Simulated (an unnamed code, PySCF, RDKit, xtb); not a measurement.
# C2H7MoNO2: ranking a sample of isomers

Which of a sample of isomers of C2H7MoNO2 is the most stable in the gas at 298.15 K, and what are its properties? The sample is small against all isomers, and the most stable one of this formula need not be in it. One structure proposed beforehand is put among the starts (marked given), to see whether the search confirms or beats it.

The funnel: GFN2-xTB relaxations, single points with a density functional, relaxations at PBE0-D4/def2-SVP, harmonic vibrations (at GFN2-xTB), and a last energy at a higher level. All values are calculated.

1 further run of the same task is left out (set aside as unsound or not needed).

## 1. Possible bonding patterns

Isomers were drawn by moving bonds and hydrogen atoms under normal valences; this is a sample, not all of them. O–O, O–halogen and N–halogen bonds and N–N–N chains are not drawn. That gives 1 candidate.

| label | SMILES | spin |
| --- | --- | --- |
| c423 | C[N]=[Mo]([CH3])(=[O])[OH] | singlet |

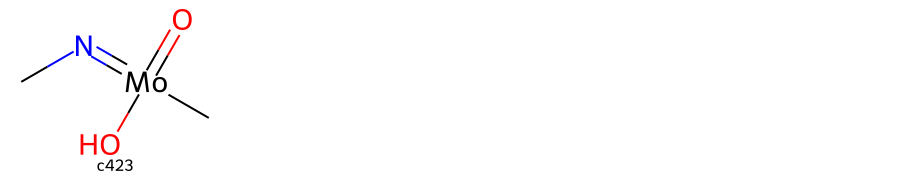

Structural formulas of the candidates.

Candidates are built by distance geometry, with a force field where one applies, in up to four conformers (letters a to d). 6 more come from a given structure, shaken or with two atoms exchanged.

## 2. First filter: tight binding

All 10 starts are relaxed the same way. One of them, c705 (given structure shaken), in full:

The input, start.xyz:

```xyz
13
c705
C     -1.345799    -1.113017     1.729694
C      1.359191    -0.344280    -1.263564
Mo     0.574644     0.908679    -0.353941
N     -0.540762    -0.228426     1.085265
O     -0.667484     1.830194    -1.085287
O      1.507905     2.067034     0.057270
H     -2.955958    -0.405282     0.565711
H     -1.133593    -2.132582     0.811478
H     -1.527628    -1.751626     2.149800
H      1.098131    -0.574470    -2.164139
H      0.490498    -1.798603    -1.781906
H      1.508242    -1.209150    -0.613806
H      1.107545     2.670969     1.035264
```

The run is started by

```bash
$ xtb start.xyz --gfn 2 --opt
```

The program printed, cut to the lines that bear on the results:

```text
* xtb version 6.7.1
[...]
          :  # basis functions                  37          :
[...]
          :  # electrons                        38          :
[...]
          :  Hamiltonian                  GFN2-xTB          :
[...]
          :  net charge                          0          :
          :  unpaired electrons                  0          :
[...]
   *** convergence criteria satisfied after 22 iterations ***
[...]
   *** GEOMETRY OPTIMIZATION CONVERGED AFTER 43 ITERATIONS ***
[...]
   *** convergence criteria satisfied after 3 iterations ***
[...]
         ::                     SUMMARY                     ::
         :::::::::::::::::::::::::::::::::::::::::::::::::::::
         :: total energy             -21.016905279974 Eh    ::
         :: gradient norm              0.000506567956 Eh/a0 ::
         :: HOMO-LUMO gap              2.720955783091 eV    ::
         ::.................................................::
         :: SCC energy               -21.212845637275 Eh    ::
         :: -> isotropic ES            0.107477517113 Eh    ::
         :: -> anisotropic ES          0.009983157298 Eh    ::
         :: -> anisotropic XC          0.011073071190 Eh    ::
         :: -> dispersion             -0.008323025280 Eh    ::
         :: repulsion energy           0.195940357302 Eh    ::
         :: add. restraining           0.000000000000 Eh    ::
         :: total charge              -0.000000000000 e     ::
         :::::::::::::::::::::::::::::::::::::::::::::::::::::
[...]
        19        2.0000           -0.3488177              -9.4918 (HOMO)
        20                         -0.2488244              -6.7709 (LUMO)
[...]
     #   Z          covCN         q      C6AA      α(0)
     1   6          3.705    -0.002    20.767     6.515
     2   6          3.674    -0.197    24.643     7.114
     3  42          3.394     0.837   352.005    45.140
     4   7          1.766    -0.377    30.642     8.196
     5   8          0.804    -0.517    24.204     6.595
     6   8          1.609    -0.470    22.287     6.372
     7   1          0.923     0.057     2.230     2.335
     8   1          0.924     0.062     2.177     2.307
     9   1          0.924     0.041     2.436     2.441
    10   1          0.924     0.076     2.026     2.226
    11   1          0.924     0.092     1.859     2.132
    12   1          0.924     0.075     2.026     2.226
    13   1          0.806     0.323     0.656     1.272
[...]
     #   Z sym  total        # sym  WBO       # sym  WBO       # sym  WBO
 ---------------------------------------------------------------------------
     1   6      3.988 --     4      1.050     9      0.966     8      0.946
                             7      0.945
     2   6      3.966 --     3      1.082    11      0.921    10      0.921
                            12      0.921
     3  42      6.963 --     4      2.116     5      2.093     6      1.258
                             2      1.082
     4   7      3.376 --     3      2.116     1      1.050
     5   8      2.319 --     3      2.093
     6   8      2.295 --     3      1.258    13      0.848
     7   1      0.996 --     1      0.945
     8   1      0.996 --     1      0.946
     9   1      0.998 --     1      0.966
    10   1      0.994 --     2      0.921
[...]
molecular dipole:
                 x           y           z       tot (Debye)
 q only:        1.105      -0.508       0.884
   full:        1.781       0.265       1.086       5.343
molecular quadrupole (traceless):
[...]
          | TOTAL ENERGY              -21.016905279974 Eh   |
          | GRADIENT NORM               0.000506567956 Eh/α |
          | HOMO-LUMO GAP               2.720955783091 eV   |
           -------------------------------------------------
[...]
```

## 3. The minima found

10 of the 10 relaxations converged; 6 ended on a minimum already found. 4 distinct structures remain:

```csv
label,start,SMILES after,spin,energy (kcal/mol),note
c423d,drawn,C[N]=[Mo]([CH3])(=[O])[OH],singlet,0.0,
c206,altered,[CH3][O][Mo]([CH3])([NH])[O] ‡,singlet,2.2,
c925,altered,C[N]=[Mo]([CH3])(=[O])[OH],triplet,58.7,
c245,altered,[C][MoH]([OH])[N][CH3].[OH2] ‡,triplet,105.4,fell apart
```

‡ marks the bonded skeleton alone, with all bonds drawn single: no Lewis structure was assigned that passes a check against the bond lengths.

GFN2-xTB has no spin polarisation, so it can't rank spin states and is rough for open shells.

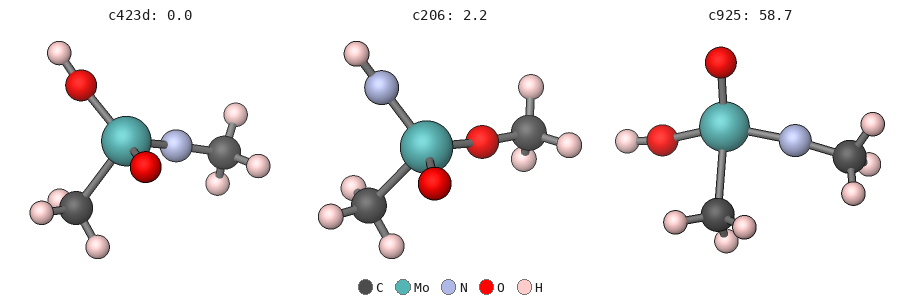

The 3 lowest minima that did not fall apart, with their GFN2-xTB energies in kcal/mol.

## 4. Second filter: single points

A choice of the minima (the low ones first, few conformers of a pattern, up to a cap) and the lowest that fell apart get a single point at r2SCAN-D4/def2-SVP on the tight-binding geometry, and one at HF/STO-3G for comparison. The lowest singlets are also tried as triplets at the same geometry (label ending in t). The first, c423d:

The input, input.yaml:

```yaml
crystal:
  periodic: [false, false, false]
  atoms:
    - {symbol: C, position_ang: [-0.673687, 1.649882, -3.047537]}
    - {symbol: C, position_ang: [-0.821902, 0.796959, 0.969485]}
    - {symbol: Mo, position_ang: [0.710671, 1.716350, -0.238112]}
    - {symbol: N, position_ang: [-0.170821, 1.790215, -1.733432]}
    - {symbol: O, position_ang: [1.792565, 0.481672, -0.196369]}
    - {symbol: O, position_ang: [0.922166, 3.271667, 0.584611]}
    - {symbol: H, position_ang: [-0.091718, 0.913643, -3.619652]}
    - {symbol: H, position_ang: [-1.713345, 1.307032, -3.008910]}
    - {symbol: H, position_ang: [-0.660450, 2.607786, -3.581867]}
    - {symbol: H, position_ang: [-1.708275, 1.439345, 1.045607]}
    - {symbol: H, position_ang: [-1.153474, -0.172823, 0.586550]}
    - {symbol: H, position_ang: [-0.437734, 0.629074, 1.984314]}
    - {symbol: H, position_ang: [1.114440, 4.129478, 0.974865]}
basis:
  gaussian:
    orbitals: def2-SVP
hamiltonian:
  xc: r2scan
  dispersion: d4
scf:
  lower_state_search: off
output:
  orbitals: {seedname: orbitals}
```

The run is started by

```bash
$ dft run input.yaml --threads 2 --pin off --max-ram 6090MiB --events-out events.jsonl --progress --plain --runs-dir runs
```

The program printed, cut to the lines that bear on the results:

```text
Warning: RAYON_NUM_THREADS=2 ignored (pool sized by the plan → 2); use --threads N
Functional definition: r2SCAN
  name "r2SCAN"
[...]
1483 factors; their error is unknown
[...]
mean field -9621.36554592 eV, -353.5786622169 hartree, gradient 8.3e-6 eV, S^2 0.000000; 0 other end points of the search recorded, 0 dependent functions left out
reference -9621.36557042 eV, -353.5786631173 hartree; 28, 28 occupied and 108, 108 virtual orbitals, 1483 factors
Total energy: -9621.44609680 eV, -353.5816224071 hartree
Checks for a lower state left out: stability, starts, cluster_reference, orbital_swaps, neighbouring_geometries, increment
```

It took 4.2 s on 2 threads of Arm Neoverse V2, shared host; peak memory 0.17 GiB.

Relative energies in kcal/mol, each column from its lowest structure that stays in one piece:

| label | SMILES | spin | GFN2-xTB | HF/STO-3G | r2SCAN-D4/def2-SVP |
| --- | --- | --- | --- | --- | --- |
| c423d | C[N]=[Mo]([CH3])(=[O])[OH] | singlet | 0.0 | 0.8 | 0.0 |
| c206 | [CH3][O][Mo]([CH3])([NH])[O] ‡ | singlet | 2.2 | 0.0 | 8.9 |
| c925 | C[N]=[Mo]([CH3])(=[O])[OH] | triplet | 58.7 | 47.7 | 70.2 |
| c206t | [CH3][O][Mo]([CH3])([NH])[O] ‡ | triplet | – | – | 89.1 |
| c245 | [C][MoH]([OH])[N][CH3].[OH2] ‡ | triplet | 105.4 | 119.7 | 133.5 |

‡ marks the bonded skeleton alone, with all bonds drawn single: no Lewis structure was assigned that passes a check against the bond lengths.

## 5. Third filter: density-functional geometries

3 candidates are relaxed at PBE0-D4/def2-SVP (chosen among the lowest in one piece, with other spins of them). The first, c423d:

Changes to input.yaml since step 4:

```diff
@@ -20,3 +20,3 @@
 hamiltonian:
-  xc: r2scan
+  xc: {name: PBE0}
   dispersion: d4
@@ -24,3 +24,3 @@
   lower_state_search: off
-output:
-  orbitals: {seedname: orbitals}
+relax:
+  f_tol: 0.006
```

The run is started by

```bash
$ dft run input.yaml --threads 2 --pin off --max-ram 6090MiB --events-out events.jsonl --progress --plain --runs-dir runs
```

The program printed, cut to the lines that bear on the results:

```text
Warning: RAYON_NUM_THREADS=2 ignored (pool sized by the plan → 2); use --threads N
[...]
Functional definition: PBE0
  name "PBE0"
[...]
1524 factors; integrals over basis functions are off by at most 3.0e-4 eV
[...]
mean field -9615.02907203 eV, -353.3458010964 hartree, gradient 5.4e-6 eV, S^2 0.000000; 0 other end points of the search recorded, 0 dependent functions left out
[...]
reference -9615.02912515 eV, -353.3458030483 hartree; 28, 28 occupied and 108, 108 virtual orbitals, 1524 factors
relax step   1: F+E_penalty+E_count = -9615.29703479 eV  Δ(F+E_penalty+E_count) = +0.000e0 eV  max|allowed force component| = 3.964e0 eV/Å  Δτ_max = 0.0000 Å  (20 SCF iters, accepted)
[...]
relax step   4: F+E_penalty+E_count = -9615.67410034 eV  Δ(F+E_penalty+E_count) = -2.429e-2 eV  max|allowed force component| = 3.392e-1 eV/Å  Δτ_max = 0.0372 Å  (26 SCF iters, accepted)
[...]
Atom 4 at     1.731003     0.520543    -0.457915 Å, force    -0.000785     0.000317    -0.000482 eV/Å
Atom 5 at     1.121893     3.248568     0.649228 Å, force    -0.001487    -0.002978     0.001596 eV/Å
Atom 6 at     0.121090     0.988755    -3.414469 Å, force     0.000046    -0.000338    -0.000384 eV/Å
Atom 7 at    -1.609731     1.349220    -3.136250 Å, force    -0.000575    -0.000360     0.000124 eV/Å
Atom 8 at    -0.492549     2.668526    -3.551240 Å, force    -0.000148    -0.000279    -0.001661 eV/Å
Atom 9 at    -1.751935     1.374382     1.248183 Å, force    -0.000276     0.000196     0.000368 eV/Å
Atom 10 at    -1.255509    -0.231178     0.633923 Å, force    -0.000727     0.001322     0.000830 eV/Å
Atom 11 at    -0.418615     0.469919     2.055195 Å, force    -0.001577    -0.000778     0.000810 eV/Å
Atom 12 at     0.955382     4.147049     0.346014 Å, force     0.000167     0.003534    -0.001019 eV/Å
Dipole moment:    -0.458135     0.423568    -0.262468 e Å
Checks for a lower state left out: stability, starts, cluster_reference, orbital_swaps, neighbouring_geometries, increment
```

It took 67 s on 2 threads of Arm Neoverse V2, shared host; peak memory 0.34 GiB.

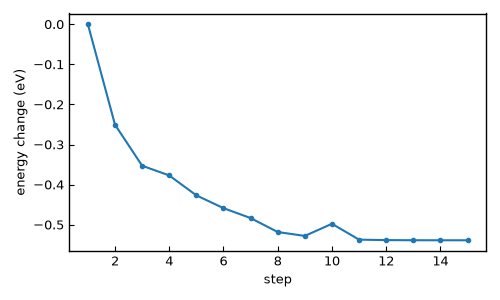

Energy along the run, all evaluated steps.

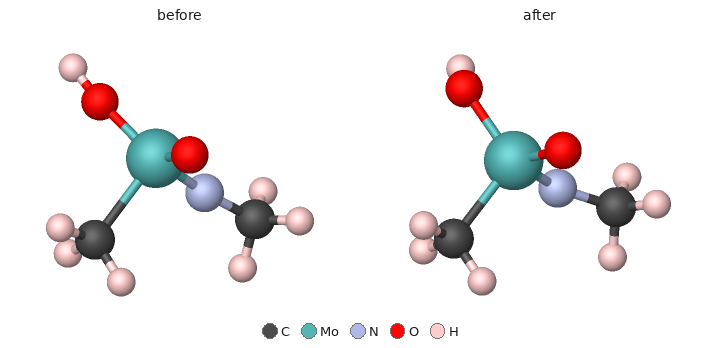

Before and after, at one scale.

After the run. Bond lengths: C2–Mo3 2.110 Å, C1–N4 1.418 Å, Mo3–N4 1.723 Å, Mo3–O5 1.680 Å, Mo3–O6 1.880 Å, C1–H7 1.105 Å, C1–H8 1.104 Å, C1–H9 1.104 Å, C2–H10 1.102 Å, C2–H11 1.100 Å, C2–H12 1.103 Å, O6–H13 0.963 Å. Some angles: C2–Mo3–N4 103.2°, C2–Mo3–O5 106.6°, C2–Mo3–O6 110.2°, N4–Mo3–O5 108.7°, N4–Mo3–O6 112.1°, O5–Mo3–O6 115.1°, C1–N4–Mo3 151.9°, Mo3–C2–H10 109.7°, Mo3–C2–H11 111.3°, Mo3–C2–H12 108.6°.

## 6. After refinement

```
label     spin  r2SCAN-D4/def2-SVP (kcal/mol)  PBE0-D4/def2-SVP, relaxed (kcal/mol)   time
c423d  singlet                            0.0                                   0.0   67 s
 c206  singlet                            8.9                                   9.2   80 s
 c925  triplet                           70.2                                  52.0  8 min
```

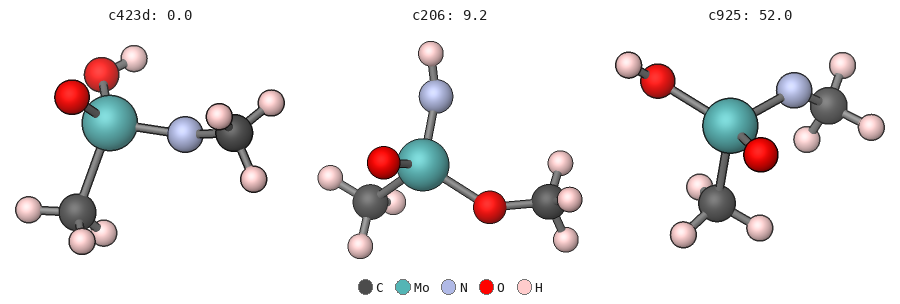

The relaxed structures, with energies at PBE0-D4/def2-SVP in kcal/mol.

## 7. Harmonic analysis of the finalists

The lowest few in one piece go on as finalists. In this search the thermal terms come from GFN2-xTB at its own nearest minimum. The first, c423d:

The input, start.xyz:

```xyz
13
c423d
C     -0.583008     1.724937    -2.986219
C     -0.893073     0.703610     1.087357
Mo     0.529084     1.653281    -0.149259
N     -0.345596     1.942668    -1.604994
O      1.731003     0.520543    -0.457915
O      1.121893     3.248568     0.649228
H      0.121090     0.988755    -3.414469
H     -1.609731     1.349220    -3.136250
H     -0.492549     2.668526    -3.551240
H     -1.751935     1.374382     1.248183
H     -1.255509    -0.231178     0.633923
H     -0.418615     0.469919     2.055195
H      0.955382     4.147049     0.346014
```

The run is started by

```bash
$ xtb start.xyz --gfn 2 --ohess tight
```

The program printed, cut to the lines that bear on the results:

```text
* xtb version 6.7.1
[...]
          :  # basis functions                  37          :
[...]
          :  # electrons                        38          :
[...]
          :  Hamiltonian                  GFN2-xTB          :
[...]
          :  net charge                          0          :
          :  unpaired electrons                  0          :
[...]
   *** convergence criteria satisfied after 16 iterations ***
[...]
   *** GEOMETRY OPTIMIZATION CONVERGED AFTER 21 ITERATIONS ***
[...]
   *** convergence criteria satisfied after 3 iterations ***
[...]
         ::                     SUMMARY                     ::
         :::::::::::::::::::::::::::::::::::::::::::::::::::::
         :: total energy             -21.016925905597 Eh    ::
         :: gradient norm              0.000224909969 Eh/a0 ::
         :: HOMO-LUMO gap              2.711782275879 eV    ::
         ::.................................................::
         :: SCC energy               -21.212698790668 Eh    ::
         :: -> isotropic ES            0.107487397367 Eh    ::
         :: -> anisotropic ES          0.009951139514 Eh    ::
         :: -> anisotropic XC          0.011047973001 Eh    ::
         :: -> dispersion             -0.008323124531 Eh    ::
         :: repulsion energy           0.195772885071 Eh    ::
         :: add. restraining           0.000000000000 Eh    ::
         :: total charge               0.000000000000 e     ::
         :::::::::::::::::::::::::::::::::::::::::::::::::::::
[...]
        19        2.0000           -0.3486171              -9.4864 (HOMO)
        20                         -0.2489608              -6.7746 (LUMO)
[...]
molecular dipole:
                 x           y           z       tot (Debye)
 q only:       -1.114       1.005       0.287
   full:       -0.762       1.759       0.925       5.409
molecular quadrupole (traceless):
[...]
          | TOTAL ENERGY              -21.016925905598 Eh   |
          | TOTAL ENTHALPY            -20.916286703380 Eh   |
          | TOTAL FREE ENERGY         -20.962636877067 Eh   |
          | GRADIENT NORM               0.000224870833 Eh/α |
[...]
```

## 8. Zero-point energy and free-energy terms

As xtb prints them, at 298.15 K, with its own treatment of low modes:

```
label                          SMILES     spin  lowest mode (cm⁻¹)  zero-point (kcal/mol)  G − E (kcal/mol)
c423d      C[N]=[Mo]([CH3])(=[O])[OH]  singlet                  36                   56.3              34.1
 c206  [CH3][O][Mo]([CH3])([NH])[O] ‡  singlet                  36                   56.7              34.5
 c925      C[N]=[Mo]([CH3])(=[O])[OH]  triplet                  78                   55.2              33.0
```

‡ marks the bonded skeleton alone, with all bonds drawn single: no Lewis structure was assigned that passes a check against the bond lengths.

## 9. Last filter: a higher level

Each finalist gets a single point at CCSD(T)/def2-SVP + MP2/def2-TZVPP - MP2/def2-SVP.

c423d, CCSD(T)/def2-SVP:

The input, input.yaml:

```yaml
basis:
  gaussian: {orbitals: def2-SVP}
crystal:
  periodic: [false, false, false]
  atoms:
    - {symbol: C, position_ang: [-0.583008, 1.724937, -2.986219]}
    - {symbol: C, position_ang: [-0.893073, 0.703610, 1.087357]}
    - {symbol: Mo, position_ang: [0.529084, 1.653281, -0.149259]}
    - {symbol: N, position_ang: [-0.345596, 1.942668, -1.604994]}
    - {symbol: O, position_ang: [1.731003, 0.520543, -0.457915]}
    - {symbol: O, position_ang: [1.121893, 3.248568, 0.649228]}
    - {symbol: H, position_ang: [0.121090, 0.988755, -3.414469]}
    - {symbol: H, position_ang: [-1.609731, 1.349220, -3.136250]}
    - {symbol: H, position_ang: [-0.492549, 2.668526, -3.551240]}
    - {symbol: H, position_ang: [-1.751935, 1.374382, 1.248183]}
    - {symbol: H, position_ang: [-1.255509, -0.231178, 0.633923]}
    - {symbol: H, position_ang: [-0.418615, 0.469919, 2.055195]}
    - {symbol: H, position_ang: [0.955382, 4.147049, 0.346014]}
total_charge: 0
correlation: {method: ccsd_t, frozen_orbitals: {O: 1, C: 1, "N": 1, Mo: 0, H: 0}}
```

The run is started by

```bash
$ dft run input.yaml --threads 2 --pin off --max-ram 6090MiB --events-out events.jsonl --progress --plain --runs-dir runs
```

The program printed, cut to the lines that bear on the results:

```text
Warning: RAYON_NUM_THREADS=2 ignored (pool sized by the plan → 2); use --threads N
Functional definition: HF
  name "HF"
[...]
1386 factors; integrals over basis functions are off by at most 1.3e-3 eV
[...]
mean field -9558.85115360 eV, -351.2813006726 hartree, gradient 1.9e-6 eV, S^2 0.000000; 0 other end points of the search recorded, 0 dependent functions left out; unrestricted orbitals would lower it
[...]
5 core orbitals not correlated: weight in the atoms' cores, before any rotation towards them, 1.000 or more for the frozen orbitals, at most 0.000 for the correlated occupied ones
reference -9558.85115360 eV, -351.2813006726 hartree; 23, 23 occupied and 108, 108 virtual orbitals, 1386 factors
second order -35.46866523 eV of doubles, -0.00000000 eV of singles
cycle   1  -32.00631496 eV  change     3.5e0 eV  update   3.1e-1
[...]
cycle  14  -34.39768866 eV  change    3.8e-5 eV  update   8.0e-6
perturbative correction -1.73517617 eV, -0.0637665479 hartree
Total energy: -9594.98401842 eV, -352.6091589632 hartree
```

Wall time 87 s (2 threads of Arm Neoverse V2, shared host); peak memory 1.2 GiB.

## 10. c423d at MP2/def2-TZVPP

The input, input.yaml:

```yaml
crystal:
  periodic: [false, false, false]
  atoms:
    - symbol: C
      position_ang: [-0.583008, 1.724937, -2.986219]
    - symbol: C
      position_ang: [-0.893073, 0.703610, 1.087357]
    - symbol: Mo
      position_ang: [0.529084, 1.653281, -0.149259]
    - symbol: N
      position_ang: [-0.345596, 1.942668, -1.604994]
    - symbol: O
      position_ang: [1.731003, 0.520543, -0.457915]
    - symbol: O
      position_ang: [1.121893, 3.248568, 0.649228]
    - symbol: H
      position_ang: [0.121090, 0.988755, -3.414469]
    - symbol: H
      position_ang: [-1.609731, 1.349220, -3.136250]
    - symbol: H
      position_ang: [-0.492549, 2.668526, -3.551240]
    - symbol: H
      position_ang: [-1.751935, 1.374382, 1.248183]
    - symbol: H
      position_ang: [-1.255509, -0.231178, 0.633923]
    - symbol: H
      position_ang: [-0.418615, 0.469919, 2.055195]
    - symbol: H
      position_ang: [0.955382, 4.147049, 0.346014]
basis:
  gaussian:
    orbitals: def2-TZVPP
correlation:
  method: mp2
  frozen_orbitals: {O: 1, C: 1, "N": 1, Mo: 0, H: 0}
```

The run is started by

```bash
$ dft run input.yaml --threads 2 --pin off --max-ram 6090MiB --events-out events.jsonl --progress --plain --runs-dir runs
```

The program printed:

```text
Warning: RAYON_NUM_THREADS=2 ignored (pool sized by the plan → 2); use --threads N
[... 2 set-up lines as earlier in the session ...]
  exchange = exact_x
  correlation = 0
1913 factors; integrals over basis functions are off by at most 1.1e-3 eV
mean field evaluation 1: about -9557.3195 eV, gradient 7.9e1 eV
mean field evaluation 2: about -9557.6697 eV, gradient 7.9e1 eV
mean field evaluation 4: about -9568.6400 eV, gradient 1.4e1 eV
mean field evaluation 8: about -9569.1091 eV, gradient 1.6e0 eV
mean field evaluation 16: about -9569.1205 eV, gradient 1.3e-6 eV
mean field -9569.12046638 eV, -351.6586909568 hartree, gradient 1.6e-6 eV, S^2 0.000000; 0 other end points of the search recorded, 0 dependent functions left out; unrestricted orbitals would lower it
5 core orbitals not correlated: weight in the atoms' cores, before any rotation towards them, 1.000 or more for the frozen orbitals, at most 0.000 for the correlated occupied ones
reference -9569.12046638 eV, -351.6586909568 hartree; 23, 23 occupied and 281, 281 virtual orbitals, 1913 factors
second order -45.45679747 eV of doubles, -0.00000000 eV of singles
Total energy: -9614.57726385 eV, -353.3291974519 hartree
```

It took 17 s on 2 threads of Arm Neoverse V2, shared host; peak memory 0.94 GiB.

(Part 1 of 2 ends here.)
